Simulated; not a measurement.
# FGeH$_{6}$NSi$_{2}$: what the fields show

| atom | x (Å) | y (Å) | z (Å) |
| --- | --- | --- | --- |
| F | -2.4816 | 1.4157 | 0.4980 |
| Ge | -0.9102 | 2.0836 | 0.0225 |
| N | -0.0691 | 0.4456 | -0.0259 |
| Si | 1.6159 | 0.3619 | -0.4508 |
| Si | -0.9437 | -1.0282 | 0.3516 |
| H | 2.0705 | 1.7564 | -0.7108 |
| H | 2.4243 | -0.2177 | 0.6527 |
| H | 1.8264 | -0.4565 | -1.6727 |
| H | -1.4482 | -1.0209 | 1.7450 |
| H | 0.0398 | -2.1386 | 0.2079 |
| H | -2.0588 | -1.2586 | -0.5967 |

Geometry: PBE0-D4/def2-TZVP.

Level of theory: RKS PBE0-D4/def2-TZVPP.

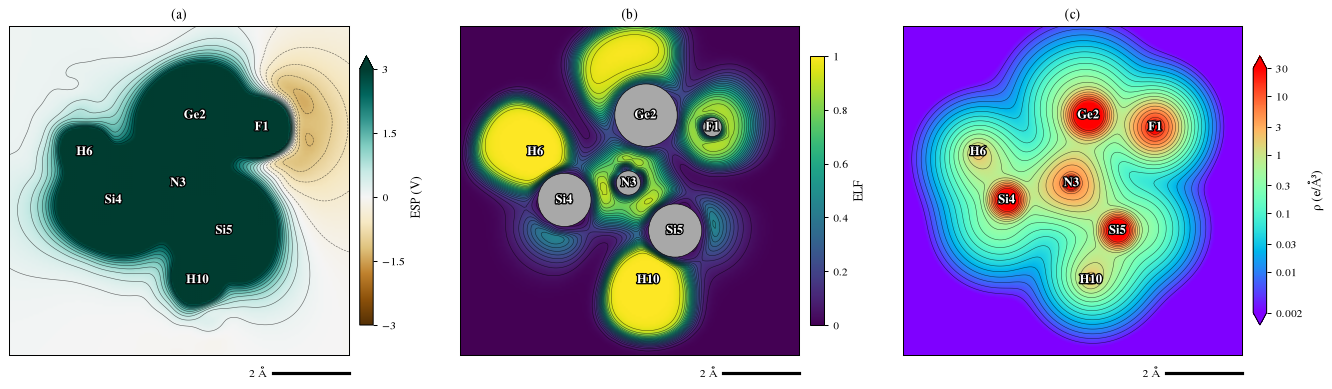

Figure 1. (a) electrostatic potential; (b) electron localisation function; (c) electron density on the plane of atoms Ge2, N3 and Si4. Grey discs cover the atomic cores in the ELF map.

> What does the map show?

- Atoms in the plane: F, Ge, N, Si and H.
- Si–N (1.74 Å): ρ at the midpoint is about 1.1 e/Å³; the ELF peaks at about 0.90 between the atoms: a polar covalent bond.
- Ge–F (1.77 Å): ρ at the midpoint is about 0.89 e/Å³; the ELF peaks at about 0.85 in the valence shell of F, 0.5 Å from its nucleus, and is about 0.20 at the midpoint.
- Ge–N (1.84 Å): ρ at the midpoint is about 0.93 e/Å³; the ELF peaks at about 0.85 in the valence shell of N, 0.6 Å from its nucleus, and is about 0.45 at the midpoint.
- Si–H (1.49 Å): the density is about 0.81 e/Å³ at the midpoint; the ELF climbs to about 1 towards the hydrogen, as it does in any bond to H.
- The ELF also peaks beside F1, away from the bonds: lone-pair regions.
- In this plane, outside the dense part of the molecule, the potential is most negative (−1.4 V) near F1.

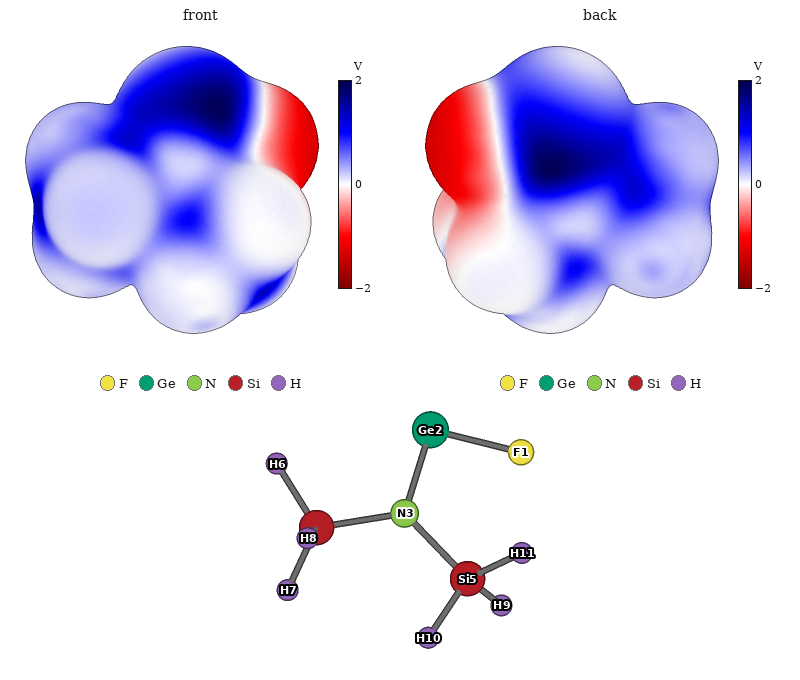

Figure 2. The electrostatic potential painted on the density surface at 0.002 e/bohr³, seen from the front and from behind; red is negative and blue positive. The bare structure is drawn below in the same view.

> Which sites attract a positive test charge, and which a negative one?

A positive charge is drawn to the negative regions and a negative charge to the positive ones. The most negative region (about −1.2 V) lies over F1, the most positive (about +1.9 V) over Ge2.

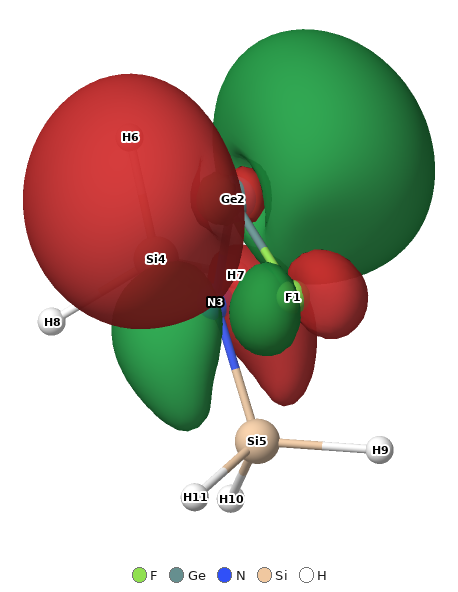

Figure 3. The LUMO at ±0.08 Å⁻³ᐟ² (green and red are the two phases), seen at an oblique angle.

> What is the character of this orbital?

By Hirshfeld shares it lies mainly on Ge2 (about 80 %) and N3 (about 10 %). Its energy is −2.14 eV.

Timing: a run of the PBE0-D4/def2-TZVPP single point behind this (11 atoms in its input) took 3 s (wall time) on 8 threads of Arm Neoverse V1. The command was `dft run in.yaml --threads 8 --pin off --events-out ev --progress --plain --max-ram 18278MiB`. The host was shared with other jobs. The program was a development build.
